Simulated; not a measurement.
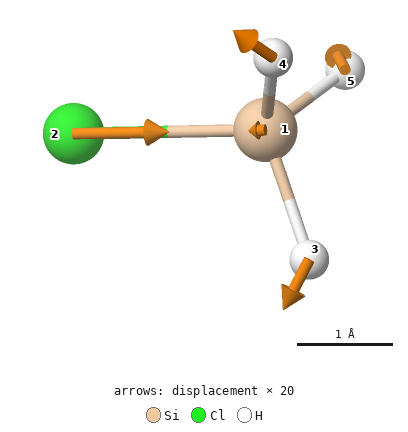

A relaxation of SiH₃Cl. The starting structure is drawn; orange arrows show the displacements, magnified 20 times. The two geometries are superimposed by the best rigid fit.

The picture is a ball-and-stick view, seen at a tilt.

The run prepares the start of a later molecular dynamics calculation, from a guessed geometry.

Method: RKS CAM-B3LYP-D4/def2-SVP.

The input:
```yaml
crystal:
  periodic: [false, false, false]
  atoms:
    - { symbol: Si, position_ang: [0.0, 0.0, 0.0] }
    - { symbol: Cl, position_ang: [0.0, 0.0, 2.13] }
    - { symbol: H, position_ang: [1.3768, 0.0, -0.4862] }
    - { symbol: H, position_ang: [-0.6877, 1.1914, -0.4862] }
    - { symbol: H, position_ang: [-0.6877, -1.1914, -0.4862] }
basis:
  gaussian: { orbitals: def2-SVP }
hamiltonian:
  xc: cam_b3lyp
  dispersion: d4
relax:
  f_tol: 0.02
  max_steps: 40
```

Run as
```bash
dft run input.yaml --threads 1 --pin off --max-ram 2048MiB --backend cpu --events-out ev --progress --plain --runs-dir out
```

> Atoms of which element are displaced furthest, and by how much?

Chlorine: up to 0.053 Å, against 0.031 Å for hydrogen.

> Describe the change and its energy.

The energy falls by 5.20 kJ/mol in 3 accepted moves (4 points after the start). Largest force component: 1.2 eV/Å at the start, 0.0019 eV/Å at the end. The line search rejected the trial step at point 2 of the run, counted from 0. The atom that moves furthest after the best rigid fit is Cl2 (0.053 Å). By element the largest moves are Cl 0.053 Å, H 0.031 Å, Si 0.010 Å. Among the contacts that change: Si1–Cl2 2.130 → 2.067 Å, Si1–H3 1.460 → 1.483 Å.

Timing: the CAM-B3LYP-D4/def2-SVP relaxation behind this (5 atoms in its input) took 6 s of wall time on one thread of Arm Neoverse V2, with a peak memory of 0.11 GiB. The host was shared, and the program was a development build.
